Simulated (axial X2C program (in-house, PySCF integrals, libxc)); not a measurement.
## HfSi⁻: relativistic diatomic calculation

HfSi⁻, single determinant with Ω = 3/2 (not the lowest found). Computed at this level: PBE0, two-component X2C with atomic mean-field Coulomb and Gaunt terms, Hf dyall-acv3z, Si dyall-av3z (cores contracted) (axial X2C program (in-house, PySCF integrals, libxc)).

Key numbers:

```
                 quantity                                                                  value
                  outcome                              converged; a filled level lies above zero
           bond length rₑ                                                                2.387 Å
                       ωₑ                                                             406.8 cm⁻¹
    energy at the minimum                                                   −15366.34147 hartree
depth below the fragments                                                                2.49 eV
                 hardware  1 thread of Arm Neoverse V2, 112 GiB of memory available, shared host
                wall time                                                                   22 s
              peak memory                                                               0.72 GiB
```

Remarks:

The highest filled level (PBE0, up to 0.24 eV) lies above zero. That is common for anions, where the functional's self-interaction leaves the outer electrons unbound; only the finite basis holds them, so such levels depend on it. To bear in mind: 9 of the 10 points asked for were kept.

The input:
```
{"zs": [72, 14], "q": -1, "bas": ["dyall-acv3z", "dyall-av3z"], "levels": ["PBE0", "HF", "PBE"], "cc": true, "r0": 2.68, "thr": -1.0, "nmax": 90, "npts": 10, "nst": 2, "ntry": 6}
```

The line is the task of a batch: nuclear charges, charge, bases, the levels to run, a first guess of the distance and further settings. This report covers PBE0 with spin-orbit coupling. The log is that of the reference distance 2.324 Å, started from orbitals converged before.

The run was one of a batch that the task file lists, launched with:
```bash
python <driver script> task.json out
```

Output:
```
two-component X2C + atomic mean field  PBE0
basis functions 256  fitting functions 1308  grid points 5080
iter        total energy     max residual
   1     -15366.340291191     6.96e-06
   2     -15366.340291204     7.77e-06
   3     -15366.340291208     7.62e-06
   4     -15366.340291213     4.94e-06
   5     -15366.340291224     3.14e-06
   6     -15366.340291228     2.88e-06
   7     -15366.340291229     1.65e-06
converged
one-electron -21555.90454724  Coulomb 6306.41367024  exact exchange -82.02050142  xc functional -251.60381146  nuclear repulsion 229.52264570  atomic mean-field constant -12.74774705
```

The points of the curve:

```csv
R (Å),E (hartree),"dipole (D; origin at the first atom, positive when the second is positive)",highest filled (eV),lowest empty (eV)
2.022,−15366.283614,−6.76,0.24,1.35
2.115,−15366.312928,−7.40,0.20,1.48
2.185,−15366.327033,−7.84,0.17,1.55
2.254,−15366.335786,−8.24,0.16,1.62
2.324,−15366.340291,−8.61,0.14,1.67
2.405,−15366.341393,−8.96,0.12,1.72
2.487,−15366.339151,−9.19,0.16,1.71
2.591,−15366.333270,−9.17,0.16,1.71
2.719,−15366.324920,−8.90,0.10,1.72
```

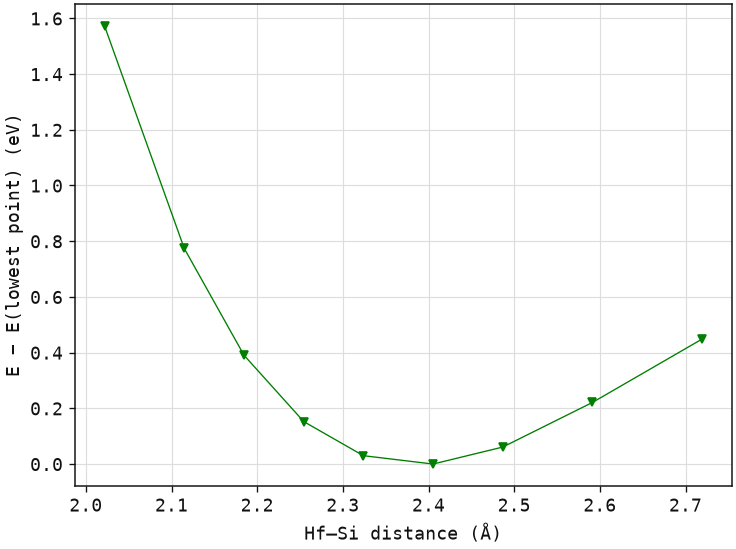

Fig. 1: Energy at 9 bond lengths, for one set of occupations held fixed; the line joins the points. A polynomial of degree 6 through 8 points gives rₑ = 2.387 Å, ωₑ = 406.8 cm⁻¹, ωₑxₑ = 2.1 cm⁻¹ and Bₑ = 0.1222 cm⁻¹. The minimum lies 2.49 eV below Hf + Si⁻, each computed as one determinant at the same level.

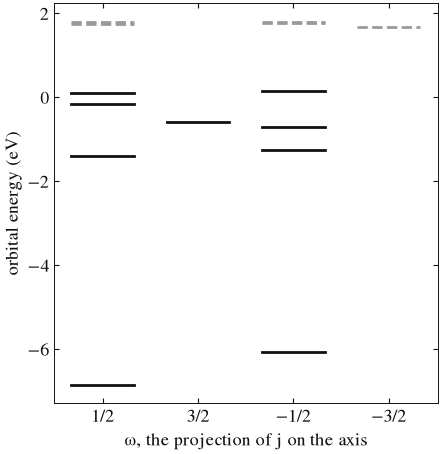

Fig. 2: Orbital energies near the frontier at 2.32 Å, filled (solid) and empty (dashed). The highest filled spinor (−1/2; 51 % Hf d, 27 % Si p) lies at 0.14 eV, the lowest empty one (−3/2; 40 % Si p, 29 % Hf d) at 1.67 eV. A filled level above zero is held only by the finite basis .
